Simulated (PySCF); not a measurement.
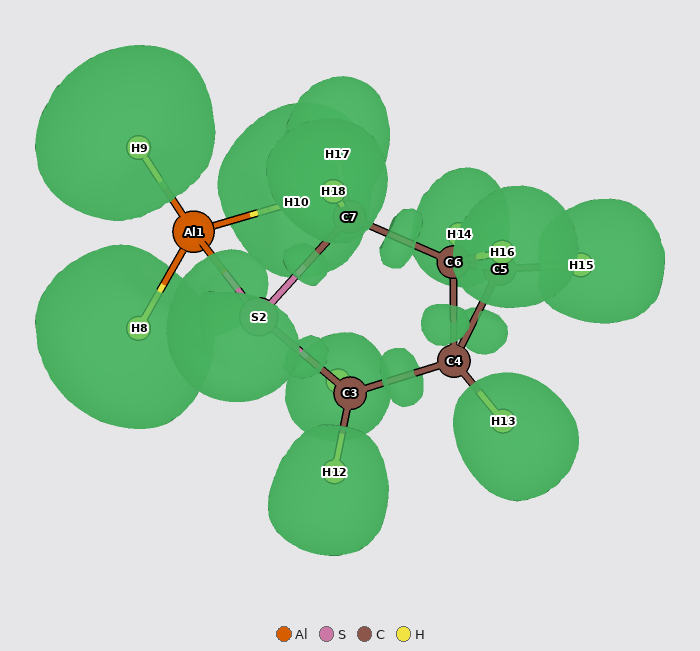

C$_{5}$H$_{11}$AlS. Isosurface of the electron localisation function at 0.85 (green), seen at a tilt. Core shells and regions of very low density are left out.

Geometry: GFN2-xTB.

Theory: PBE0/def2-SVPD, SCF density, gas phase (PySCF).

```yaml
atoms:
  - { symbol: Al, position_ang: [2.5226, -1.0443, -0.0701] }
  - { symbol: S, position_ang: [1.0800, 0.9237, -0.1594] }
  - { symbol: C, position_ang: [-0.0702, 0.2016, -1.3875] }
  - { symbol: C, position_ang: [-1.4120, 0.0676, -0.7102] }
  - { symbol: C, position_ang: [-1.6514, -1.1327, 0.1545] }
  - { symbol: C, position_ang: [-1.3300, 0.1876, 0.7864] }
  - { symbol: C, position_ang: [0.0762, 0.4158, 1.2841] }
  - { symbol: H, position_ang: [3.1108, -0.8082, -1.5050] }
  - { symbol: H, position_ang: [3.2460, -0.5762, 1.2410] }
  - { symbol: H, position_ang: [1.4330, -2.1705, 0.0792] }
  - { symbol: H, position_ang: [0.3362, -0.7614, -1.7170] }
  - { symbol: H, position_ang: [-0.1023, 0.8867, -2.2321] }
  - { symbol: H, position_ang: [-2.2473, 0.5094, -1.2358] }
  - { symbol: H, position_ang: [-0.8880, -1.8961, 0.1724] }
  - { symbol: H, position_ang: [-2.6576, -1.5138, 0.2411] }
  - { symbol: H, position_ang: [-2.1077, 0.7154, 1.3212] }
  - { symbol: H, position_ang: [0.5239, -0.4871, 1.7150] }
  - { symbol: H, position_ang: [0.1289, 1.2242, 2.0103] }
```

**Where are the electrons localised?**

At this value the surface marks out five regions between bonded C–C atoms (shared pairs), two regions between bonded C–S atoms (shared pairs), eleven regions around hydrogen nuclei and one region on S in which the atom's valence shell and bonds are merged.

Values along some short contacts:
C–C (1.50 Å): the ELF peaks at about 0.90 between the atoms, as expected for a shared electron pair. C–S (1.83 Å): the ELF peaks at about 0.90 between the atoms: a shared electron pair.

The TDDFT PBE0/def2-SVPD run behind this (18 atoms in its input) took 1.7 min (wall time) on one thread of Arm Neoverse N1, with a peak memory of 0.96 GiB. The host was shared with other jobs, which can slow a run.
